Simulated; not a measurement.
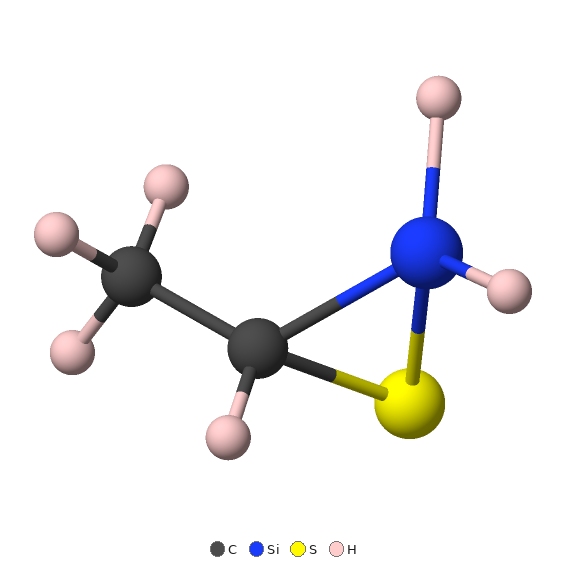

Harmonic vibrations computed with RKS PBE0-D4/def2-TZVP at a stationary point of the same level.

> Minimum or transition state?

A minimum: no imaginary frequency, and the lowest mode lies at 222 cm⁻¹.

> How many vibrational modes are there, and where do they lie?

24 modes: 222, 241, 302, 508, 545, 572, 594, 681, 739, 947, 966, 1014, 1071, 1132, 1303, 1403, 1474, 1489, 2245, 2261, 3040, 3107, 3120, 3141 cm⁻¹.

Run time: the PBE0-D4/def2-TZVP vibrational analysis behind this (10 atoms in its input) needed 3.2 min of wall time on 2 threads of Arm Neoverse V1. The host was shared, and the program was a development build.
